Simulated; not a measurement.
**Molecular dynamics, with input and output: ZrH4O3F (part 1 of 3)**

ZrH4O3F, multiplicity 2, computed with UKS B3LYP-D4/def2-SVP.

It belongs to a series of runs on one base structure; here: dynamics from the highest image of the converged band. Figures and captions count atoms from 1; the log counts them from 0 in places.

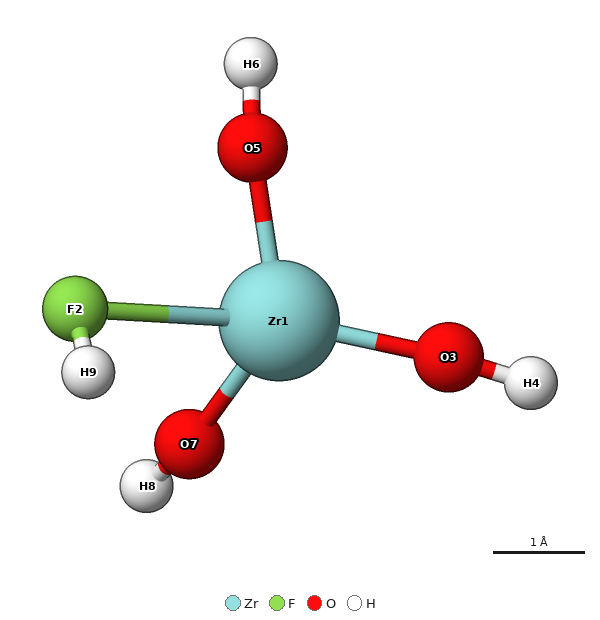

*The input geometry (ball-and-stick view, seen at a tilt; atoms are numbered from 1 in the order of the input). Sticks mark near contacts.*

Bond lengths as drawn: F–H 0.94 Å, F–Zr 2.57 Å, H–O 0.96 Å and O–Zr 1.93 to 1.95 Å.

The input:
```yaml
crystal:
  periodic: [false, false, false]
  atoms:
    - { symbol: Zr, position_ang: [0.105719, -0.152069, 0.012312] }
    - { symbol: F, position_ang: [-1.030971, 0.123412, 2.296327] }
    - { symbol: O, position_ang: [1.710082, -0.265003, -1.050386] }
    - { symbol: H, position_ang: [2.465937, -0.434899, -1.613725] }
    - { symbol: O, position_ang: [-0.753703, 1.574514, -0.211662] }
    - { symbol: H, position_ang: [-1.205942, 2.33684, -0.575866] }
    - { symbol: O, position_ang: [-0.720786, -1.902738, 0.213389] }
    - { symbol: H, position_ang: [-1.304671, -2.653902, 0.094879] }
    - { symbol: H, position_ang: [-0.357666, -0.274657, 2.812231] }
magnetization:
  spin_polarized: true
  initial_magnetization: 1
basis:
  gaussian: { orbitals: def2-SVP }
hamiltonian:
  xc: b3lyp
  dispersion: d4
md:
  timestep: 0.5
  n_steps: 200
  ensemble: nve
  temperature: 100.0
  initial_velocities: maxwell_boltzmann
  seed: 11721
```

Hardware: 4 threads of Arm Neoverse V2, 24 GiB of memory available, shared host.

Run as:
```bash
dft run input.yaml --threads 4 --pin off --max-ram 5120MiB --backend cpu --events-out ev --progress --plain --runs-dir out
```

Log:
```
Engine: dft, aarch64-unknown-linux-gnu
Functional definition: B3LYP
  parameter a0 = 0.2
  parameter ax = 0.72
  parameter ac = 0.81
  exchange = (1 - a0 - ax)*slater_x + ax*b88_x + a0*exact_x
  correlation = (1 - ac)*vwn_rpa_c + ac*lyp_c
1130 factors; integrals over basis functions are off by at most 2.6e-4 eV
mean field evaluation 1: about -10184.6066 eV, gradient 6.9e1 eV
mean field evaluation 2: about -10070.8990 eV, gradient 1.7e2 eV
mean field evaluation 4: about -10201.1055 eV, gradient 8.7e0 eV
mean field evaluation 8: about -10201.4645 eV, gradient 4.5e-1 eV
mean field evaluation 16: about -10201.4655 eV, gradient 3.7e-4 eV
mean field -10201.46546791 eV, -374.8969411440 hartree, gradient 2.7e-5 eV, S^2 0.751192; 0 other end points of the search recorded, 0 dependent functions left out
the calculation of the forces begins
reference -10201.46580384 eV, -374.8969534894 hartree; 25, 24 occupied and 82, 83 virtual orbitals, 1130 factors
md step     0: t =     0.00 fs  T =   100.0 K  F+E_penalty+E_count = -10201.71389642 eV  E_kin = 0.090482 eV  conserved = -10201.62341442 eV  (33 SCF iters)
these checks for a lower state are left out or cut short: starts, cluster_reference, orbital_swaps, neighbouring_geometries, increment
1130 factors; integrals over basis functions are off by at most 2.6e-4 eV
mean field -10201.46140972 eV, -374.8967920083 hartree, gradient 1.6e-5 eV, S^2 0.751190; 0 other end points of the search recorded, 0 dependent functions left out
the calculation of the forces begins
reference -10201.46174561 eV, -374.8968043520 hartree; 25, 24 occupied and 82, 83 virtual orbitals, 1130 factors
md step     1: t =     0.50 fs  T =    95.7 K  F+E_penalty+E_count = -10201.70992267 eV  E_kin = 0.086635 eV  conserved = -10201.62328793 eV  (38 SCF iters, 3 dispersion substeps)
[... from here on the SCF iterations and repeated set-up lines of each step are left out, up to the last step ...]
md step     2: t =     1.00 fs  T =    85.7 K  F+E_penalty+E_count = -10201.70045194 eV  E_kin = 0.077498 eV  conserved = -10201.62295369 eV  (38 SCF iters, 3 dispersion substeps)
md step     3: t =     1.50 fs  T =    75.2 K  F+E_penalty+E_count = -10201.69063473 eV  E_kin = 0.068038 eV  conserved = -10201.62259641 eV  (38 SCF iters, 3 dispersion substeps)
md step     4: t =     2.00 fs  T =    70.2 K  F+E_penalty+E_count = -10201.68592633 eV  E_kin = 0.063489 eV  conserved = -10201.62243684 eV  (30 SCF iters, 3 dispersion substeps)
md step     5: t =     2.50 fs  T =    73.1 K  F+E_penalty+E_count = -10201.68875482 eV  E_kin = 0.066177 eV  conserved = -10201.62257772 eV  (30 SCF iters, 3 dispersion substeps)
md step     6: t =     3.00 fs  T =    81.8 K  F+E_penalty+E_count = -10201.69698334 eV  E_kin = 0.074058 eV  conserved = -10201.62292561 eV  (38 SCF iters, 3 dispersion substeps)
md step     7: t =     3.50 fs  T =    90.7 K  F+E_penalty+E_count = -10201.70530338 eV  E_kin = 0.082039 eV  conserved = -10201.62326400 eV  (39 SCF iters, 3 dispersion substeps)
md step     8: t =     4.00 fs  T =    94.0 K  F+E_penalty+E_count = -10201.70850076 eV  E_kin = 0.085095 eV  conserved = -10201.62340537 eV  (37 SCF iters, 3 dispersion substeps)
md step     9: t =     4.50 fs  T =    89.6 K  F+E_penalty+E_count = -10201.70434123 eV  E_kin = 0.081046 eV  conserved = -10201.62329493 eV  (37 SCF iters, 3 dispersion substeps)
md step    10: t =     5.00 fs  T =    79.0 K  F+E_penalty+E_count = -10201.69447776 eV  E_kin = 0.071467 eV  conserved = -10201.62301119 eV  (38 SCF iters, 3 dispersion substeps)
md step    11: t =     5.50 fs  T =    67.0 K  F+E_penalty+E_count = -10201.68329091 eV  E_kin = 0.060590 eV  conserved = -10201.62270127 eV  (38 SCF iters, 3 dispersion substeps)
md step    12: t =     6.00 fs  T =    58.7 K  F+E_penalty+E_count = -10201.67560968 eV  E_kin = 0.053102 eV  conserved = -10201.62250729 eV  (30 SCF iters, 3 dispersion substeps)
md step    13: t =     6.50 fs  T =    57.4 K  F+E_penalty+E_count = -10201.67446831 eV  E_kin = 0.051956 eV  conserved = -10201.62251276 eV  (30 SCF iters, 3 dispersion substeps)
md step    14: t =     7.00 fs  T =    63.1 K  F+E_penalty+E_count = -10201.67977546 eV  E_kin = 0.057059 eV  conserved = -10201.62271623 eV  (30 SCF iters, 3 dispersion substeps)
md step    15: t =     7.50 fs  T =    72.2 K  F+E_penalty+E_count = -10201.68834649 eV  E_kin = 0.065317 eV  conserved = -10201.62302941 eV  (38 SCF iters, 3 dispersion substeps)
md step    16: t =     8.00 fs  T =    79.6 K  F+E_penalty+E_count = -10201.69530839 eV  E_kin = 0.072002 eV  conserved = -10201.62330605 eV  (38 SCF iters, 3 dispersion substeps)
md step    17: t =     8.50 fs  T =    80.7 K  F+E_penalty+E_count = -10201.69640343 eV  E_kin = 0.073004 eV  conserved = -10201.62339957 eV  (38 SCF iters, 3 dispersion substeps)
md step    18: t =     9.00 fs  T =    74.1 K  F+E_penalty+E_count = -10201.69025433 eV  E_kin = 0.067015 eV  conserved = -10201.62323960 eV  (34 SCF iters, 3 dispersion substeps)
md step    19: t =     9.50 fs  T =    62.4 K  F+E_penalty+E_count = -10201.67938921 eV  E_kin = 0.056494 eV  conserved = -10201.62289476 eV  (38 SCF iters, 3 dispersion substeps)
md step    20: t =    10.00 fs  T =    51.5 K  F+E_penalty+E_count = -10201.66912921 eV  E_kin = 0.046570 eV  conserved = -10201.62255957 eV  (30 SCF iters, 3 dispersion substeps)
md step    21: t =    10.50 fs  T =    46.6 K  F+E_penalty+E_count = -10201.66460266 eV  E_kin = 0.042161 eV  conserved = -10201.62244124 eV  (31 SCF iters, 3 dispersion substeps)
md step    22: t =    11.00 fs  T =    49.7 K  F+E_penalty+E_count = -10201.66761619 eV  E_kin = 0.045003 eV  conserved = -10201.62261353 eV  (31 SCF iters, 3 dispersion substeps)
md step    23: t =    11.50 fs  T =    58.1 K  F+E_penalty+E_count = -10201.67554714 eV  E_kin = 0.052585 eV  conserved = -10201.62296182 eV  (30 SCF iters, 3 dispersion substeps)
md step    24: t =    12.00 fs  T =    66.1 K  F+E_penalty+E_count = -10201.68305433 eV  E_kin = 0.059782 eV  conserved = -10201.62327237 eV  (38 SCF iters, 3 dispersion substeps)
md step    25: t =    12.50 fs  T =    68.5 K  F+E_penalty+E_count = -10201.68531740 eV  E_kin = 0.061940 eV  conserved = -10201.62337754 eV  (39 SCF iters, 3 dispersion substeps)
md step    26: t =    13.00 fs  T =    63.4 K  F+E_penalty+E_count = -10201.68063289 eV  E_kin = 0.057390 eV  conserved = -10201.62324279 eV  (39 SCF iters, 3 dispersion substeps)
md step    27: t =    13.50 fs  T =    53.1 K  F+E_penalty+E_count = -10201.67101160 eV  E_kin = 0.048055 eV  conserved = -10201.62295682 eV  (38 SCF iters, 3 dispersion substeps)
md step    28: t =    14.00 fs  T =    42.2 K  F+E_penalty+E_count = -10201.66085410 eV  E_kin = 0.038188 eV  conserved = -10201.62266590 eV  (30 SCF iters, 3 dispersion substeps)
md step    29: t =    14.50 fs  T =    35.6 K  F+E_penalty+E_count = -10201.65468064 eV  E_kin = 0.032177 eV  conserved = -10201.62250335 eV  (30 SCF iters, 3 dispersion substeps)
md step    30: t =    15.00 fs  T =    35.9 K  F+E_penalty+E_count = -10201.65502811 eV  E_kin = 0.032489 eV  conserved = -10201.62253957 eV  (30 SCF iters, 3 dispersion substeps)
md step    31: t =    15.50 fs  T =    42.6 K  F+E_penalty+E_count = -10201.66133200 eV  E_kin = 0.038573 eV  conserved = -10201.62275871 eV  (31 SCF iters, 3 dispersion substeps)
md step    32: t =    16.00 fs  T =    52.1 K  F+E_penalty+E_count = -10201.67018114 eV  E_kin = 0.047118 eV  conserved = -10201.62306319 eV  (31 SCF iters, 3 dispersion substeps)
md step    33: t =    16.50 fs  T =    59.2 K  F+E_penalty+E_count = -10201.67686650 eV  E_kin = 0.053559 eV  conserved = -10201.62330737 eV  (38 SCF iters, 3 dispersion substeps)
md step    34: t =    17.00 fs  T =    60.0 K  F+E_penalty+E_count = -10201.67766439 eV  E_kin = 0.054305 eV  conserved = -10201.62335895 eV  (38 SCF iters, 3 dispersion substeps)
md step    35: t =    17.50 fs  T =    53.8 K  F+E_penalty+E_count = -10201.67186591 eV  E_kin = 0.048692 eV  conserved = -10201.62317346 eV  (37 SCF iters, 3 dispersion substeps)
md step    36: t =    18.00 fs  T =    43.7 K  F+E_penalty+E_count = -10201.66240777 eV  E_kin = 0.039567 eV  conserved = -10201.62284041 eV  (38 SCF iters, 3 dispersion substeps)
md step    37: t =    18.50 fs  T =    35.2 K  F+E_penalty+E_count = -10201.65444145 eV  E_kin = 0.031889 eV  conserved = -10201.62255244 eV  (31 SCF iters, 3 dispersion substeps)
md step    38: t =    19.00 fs  T =    33.0 K  F+E_penalty+E_count = -10201.65238499 eV  E_kin = 0.029899 eV  conserved = -10201.62248642 eV  (30 SCF iters, 3 dispersion substeps)
md step    39: t =    19.50 fs  T =    38.2 K  F+E_penalty+E_count = -10201.65725120 eV  E_kin = 0.034572 eV  conserved = -10201.62267925 eV  (35 SCF iters, 3 dispersion substeps)
md step    40: t =    20.00 fs  T =    47.6 K  F+E_penalty+E_count = -10201.66608417 eV  E_kin = 0.043079 eV  conserved = -10201.62300525 eV  (30 SCF iters, 3 dispersion substeps)
md step    41: t =    20.50 fs  T =    55.9 K  F+E_penalty+E_count = -10201.67384964 eV  E_kin = 0.050579 eV  conserved = -10201.62327025 eV  (38 SCF iters, 3 dispersion substeps)
md step    42: t =    21.00 fs  T =    58.6 K  F+E_penalty+E_count = -10201.67639365 eV  E_kin = 0.053056 eV  conserved = -10201.62333719 eV  (38 SCF iters, 3 dispersion substeps)
md step    43: t =    21.50 fs  T =    54.6 K  F+E_penalty+E_count = -10201.67258578 eV  E_kin = 0.049396 eV  conserved = -10201.62319014 eV  (38 SCF iters, 3 dispersion substeps)
md step    44: t =    22.00 fs  T =    46.1 K  F+E_penalty+E_count = -10201.66462146 eV  E_kin = 0.041702 eV  conserved = -10201.62291932 eV  (39 SCF iters, 3 dispersion substeps)
md step    45: t =    22.50 fs  T =    37.6 K  F+E_penalty+E_count = -10201.65665959 eV  E_kin = 0.033998 eV  conserved = -10201.62266147 eV  (30 SCF iters, 3 dispersion substeps)
md step    46: t =    23.00 fs  T =    33.3 K  F+E_penalty+E_count = -10201.65269686 eV  E_kin = 0.030161 eV  conserved = -10201.62253571 eV  (31 SCF iters, 3 dispersion substeps)
md step    47: t =    23.50 fs  T =    35.5 K  F+E_penalty+E_count = -10201.65469216 eV  E_kin = 0.032095 eV  conserved = -10201.62259732 eV  (31 SCF iters, 3 dispersion substeps)
md step    48: t =    24.00 fs  T =    43.0 K  F+E_penalty+E_count = -10201.66169250 eV  E_kin = 0.038875 eV  conserved = -10201.62281773 eV  (30 SCF iters, 3 dispersion substeps)
md step    49: t =    24.50 fs  T =    52.2 K  F+E_penalty+E_count = -10201.67028788 eV  E_kin = 0.047194 eV  conserved = -10201.62309421 eV  (30 SCF iters, 3 dispersion substeps)
md step    50: t =    25.00 fs  T =    58.5 K  F+E_penalty+E_count = -10201.67623282 eV  E_kin = 0.052944 eV  conserved = -10201.62328868 eV  (38 SCF iters, 3 dispersion substeps)
md step    51: t =    25.50 fs  T =    58.9 K  F+E_penalty+E_count = -10201.67659011 eV  E_kin = 0.053297 eV  conserved = -10201.62329286 eV  (37 SCF iters, 3 dispersion substeps)
md step    52: t =    26.00 fs  T =    53.4 K  F+E_penalty+E_count = -10201.67137932 eV  E_kin = 0.048286 eV  conserved = -10201.62309368 eV  (38 SCF iters, 3 dispersion substeps)
md step    53: t =    26.50 fs  T =    45.2 K  F+E_penalty+E_count = -10201.66372863 eV  E_kin = 0.040930 eV  conserved = -10201.62279899 eV  (39 SCF iters, 3 dispersion substeps)
md step    54: t =    27.00 fs  T =    39.4 K  F+E_penalty+E_count = -10201.65819045 eV  E_kin = 0.035607 eV  conserved = -10201.62258355 eV  (31 SCF iters, 3 dispersion substeps)
md step    55: t =    27.50 fs  T =    39.2 K  F+E_penalty+E_count = -10201.65807693 eV  E_kin = 0.035502 eV  conserved = -10201.62257540 eV  (31 SCF iters, 3 dispersion substeps)
md step    56: t =    28.00 fs  T =    45.0 K  F+E_penalty+E_count = -10201.66351778 eV  E_kin = 0.040748 eV  conserved = -10201.62276970 eV  (30 SCF iters, 3 dispersion substeps)
md step    57: t =    28.50 fs  T =    53.6 K  F+E_penalty+E_count = -10201.67151830 eV  E_kin = 0.048476 eV  conserved = -10201.62304210 eV  (30 SCF iters, 3 dispersion substeps)
md step    58: t =    29.00 fs  T =    60.4 K  F+E_penalty+E_count = -10201.67784418 eV  E_kin = 0.054606 eV  conserved = -10201.62323776 eV  (37 SCF iters, 3 dispersion substeps)
md step    59: t =    29.50 fs  T =    62.0 K  F+E_penalty+E_count = -10201.67940338 eV  E_kin = 0.056142 eV  conserved = -10201.62326174 eV  (37 SCF iters, 3 dispersion substeps)
md step    60: t =    30.00 fs  T =    58.2 K  F+E_penalty+E_count = -10201.67574899 eV  E_kin = 0.052634 eV  conserved = -10201.62311536 eV  (34 SCF iters, 3 dispersion substeps)
md step    61: t =    30.50 fs  T =    51.1 K  F+E_penalty+E_count = -10201.66909388 eV  E_kin = 0.046213 eV  conserved = -10201.62288067 eV  (38 SCF iters, 3 dispersion substeps)
md step    62: t =    31.00 fs  T =    44.6 K  F+E_penalty+E_count = -10201.66305124 eV  E_kin = 0.040377 eV  conserved = -10201.62267419 eV  (30 SCF iters, 3 dispersion substeps)
md step    63: t =    31.50 fs  T =    42.2 K  F+E_penalty+E_count = -10201.66081725 eV  E_kin = 0.038223 eV  conserved = -10201.62259382 eV  (31 SCF iters, 3 dispersion substeps)
md step    64: t =    32.00 fs  T =    45.3 K  F+E_penalty+E_count = -10201.66363750 eV  E_kin = 0.040960 eV  conserved = -10201.62267712 eV  (30 SCF iters, 3 dispersion substeps)
md step    65: t =    32.50 fs  T =    52.3 K  F+E_penalty+E_count = -10201.67022272 eV  E_kin = 0.047339 eV  conserved = -10201.62288398 eV  (30 SCF iters, 3 dispersion substeps)
md step    66: t =    33.00 fs  T =    60.0 K  F+E_penalty+E_count = -10201.67738434 eV  E_kin = 0.054273 eV  conserved = -10201.62311091 eV  (38 SCF iters, 3 dispersion substeps)
md step    67: t =    33.50 fs  T =    64.6 K  F+E_penalty+E_count = -10201.68165248 eV  E_kin = 0.058416 eV  conserved = -10201.62323638 eV  (38 SCF iters, 3 dispersion substeps)
md step    68: t =    34.00 fs  T =    64.1 K  F+E_penalty+E_count = -10201.68114879 eV  E_kin = 0.057964 eV  conserved = -10201.62318529 eV  (38 SCF iters, 3 dispersion substeps)
md step    69: t =    34.50 fs  T =    59.4 K  F+E_penalty+E_count = -10201.67671027 eV  E_kin = 0.053728 eV  conserved = -10201.62298257 eV  (38 SCF iters, 3 dispersion substeps)
md step    70: t =    35.00 fs  T =    53.8 K  F+E_penalty+E_count = -10201.67147187 eV  E_kin = 0.048720 eV  conserved = -10201.62275158 eV  (38 SCF iters, 3 dispersion substeps)
md step    71: t =    35.50 fs  T =    51.2 K  F+E_penalty+E_count = -10201.66897862 eV  E_kin = 0.046342 eV  conserved = -10201.62263686 eV  (30 SCF iters, 3 dispersion substeps)
md step    72: t =    36.00 fs  T =    53.4 K  F+E_penalty+E_count = -10201.67099995 eV  E_kin = 0.048298 eV  conserved = -10201.62270202 eV  (30 SCF iters, 3 dispersion substeps)
md step    73: t =    36.50 fs  T =    59.3 K  F+E_penalty+E_count = -10201.67655642 eV  E_kin = 0.053665 eV  conserved = -10201.62289135 eV  (30 SCF iters, 3 dispersion substeps)
md step    74: t =    37.00 fs  T =    65.9 K  F+E_penalty+E_count = -10201.68273436 eV  E_kin = 0.059650 eV  conserved = -10201.62308464 eV  (37 SCF iters, 3 dispersion substeps)
md step    75: t =    37.50 fs  T =    70.0 K  F+E_penalty+E_count = -10201.68651204 eV  E_kin = 0.063331 eV  conserved = -10201.62318088 eV  (37 SCF iters, 3 dispersion substeps)
md step    76: t =    38.00 fs  T =    69.8 K  F+E_penalty+E_count = -10201.68634353 eV  E_kin = 0.063200 eV  conserved = -10201.62314392 eV  (37 SCF iters, 3 dispersion substeps)
md step    77: t =    38.50 fs  T =    66.0 K  F+E_penalty+E_count = -10201.68276212 eV  E_kin = 0.059760 eV  conserved = -10201.62300167 eV  (38 SCF iters, 3 dispersion substeps)
md step    78: t =    39.00 fs  T =    60.9 K  F+E_penalty+E_count = -10201.67796294 eV  E_kin = 0.055138 eV  conserved = -10201.62282468 eV  (37 SCF iters, 3 dispersion substeps)
md step    79: t =    39.50 fs  T =    57.5 K  F+E_penalty+E_count = -10201.67469115 eV  E_kin = 0.051994 eV  conserved = -10201.62269756 eV  (31 SCF iters, 3 dispersion substeps)
md step    80: t =    40.00 fs  T =    57.7 K  F+E_penalty+E_count = -10201.67490915 eV  E_kin = 0.052225 eV  conserved = -10201.62268440 eV  (33 SCF iters, 3 dispersion substeps)
md step    81: t =    40.50 fs  T =    61.9 K  F+E_penalty+E_count = -10201.67879904 eV  E_kin = 0.056001 eV  conserved = -10201.62279788 eV  (30 SCF iters, 3 dispersion substeps)
md step    82: t =    41.00 fs  T =    68.1 K  F+E_penalty+E_count = -10201.68458938 eV  E_kin = 0.061604 eV  conserved = -10201.62298493 eV  (37 SCF iters, 3 dispersion substeps)
md step    83: t =    41.50 fs  T =    73.2 K  F+E_penalty+E_count = -10201.68939731 eV  E_kin = 0.066252 eV  conserved = -10201.62314567 eV  (37 SCF iters, 3 dispersion substeps)
md step    84: t =    42.00 fs  T =    74.7 K  F+E_penalty+E_count = -10201.69078044 eV  E_kin = 0.067598 eV  conserved = -10201.62318209 eV  (37 SCF iters, 3 dispersion substeps)
md step    85: t =    42.50 fs  T =    72.0 K  F+E_penalty+E_count = -10201.68822576 eV  E_kin = 0.065165 eV  conserved = -10201.62306043 eV  (37 SCF iters, 3 dispersion substeps)
md step    86: t =    43.00 fs  T =    67.2 K  F+E_penalty+E_count = -10201.68362441 eV  E_kin = 0.060775 eV  conserved = -10201.62284920 eV  (38 SCF iters, 3 dispersion substeps)
md step    87: t =    43.50 fs  T =    63.6 K  F+E_penalty+E_count = -10201.68020027 eV  E_kin = 0.057512 eV  conserved = -10201.62268823 eV  (38 SCF iters, 3 dispersion substeps)
md step    88: t =    44.00 fs  T =    63.8 K  F+E_penalty+E_count = -10201.68039720 eV  E_kin = 0.057707 eV  conserved = -10201.62269050 eV  (29 SCF iters, 3 dispersion substeps)
md step    89: t =    44.50 fs  T =    67.8 K  F+E_penalty+E_count = -10201.68419298 eV  E_kin = 0.061341 eV  conserved = -10201.62285190 eV  (38 SCF iters, 3 dispersion substeps)
md step    90: t =    45.00 fs  T =    73.0 K  F+E_penalty+E_count = -10201.68915206 eV  E_kin = 0.066095 eV  conserved = -10201.62305726 eV  (38 SCF iters, 3 dispersion substeps)
md step    91: t =    45.50 fs  T =    76.2 K  F+E_penalty+E_count = -10201.69213395 eV  E_kin = 0.068958 eV  conserved = -10201.62317605 eV  (36 SCF iters, 3 dispersion substeps)
md step    92: t =    46.00 fs  T =    75.3 K  F+E_penalty+E_count = -10201.69127146 eV  E_kin = 0.068119 eV  conserved = -10201.62315219 eV  (35 SCF iters, 3 dispersion substeps)
md step    93: t =    46.50 fs  T =    70.6 K  F+E_penalty+E_count = -10201.68687656 eV  E_kin = 0.063858 eV  conserved = -10201.62301813 eV  (37 SCF iters, 3 dispersion substeps)
md step    94: t =    47.00 fs  T =    64.3 K  F+E_penalty+E_count = -10201.68100132 eV  E_kin = 0.058151 eV  conserved = -10201.62285057 eV  (38 SCF iters, 3 dispersion substeps)
md step    95: t =    47.50 fs  T =    59.2 K  F+E_penalty+E_count = -10201.67625928 eV  E_kin = 0.053534 eV  conserved = -10201.62272577 eV  (29 SCF iters, 3 dispersion substeps)
md step    96: t =    48.00 fs  T =    57.4 K  F+E_penalty+E_count = -10201.67460794 eV  E_kin = 0.051912 eV  conserved = -10201.62269584 eV  (30 SCF iters, 3 dispersion substeps)
md step    97: t =    48.50 fs  T =    59.4 K  F+E_penalty+E_count = -10201.67650514 eV  E_kin = 0.053728 eV  conserved = -10201.62277761 eV  (30 SCF iters, 3 dispersion substeps)
md step    98: t =    49.00 fs  T =    63.8 K  F+E_penalty+E_count = -10201.68065018 eV  E_kin = 0.057708 eV  conserved = -10201.62294261 eV  (37 SCF iters, 3 dispersion substeps)
md step    99: t =    49.50 fs  T =    67.8 K  F+E_penalty+E_count = -10201.68445452 eV  E_kin = 0.061337 eV  conserved = -10201.62311795 eV  (33 SCF iters, 3 dispersion substeps)
```

Cost: the B3LYP-D4/def2-SVP dynamics run behind this (9 atoms in its input) needed 7.8 min of wall time on 4 threads of Arm Neoverse V2. The machine was shared, and the program was a development build.
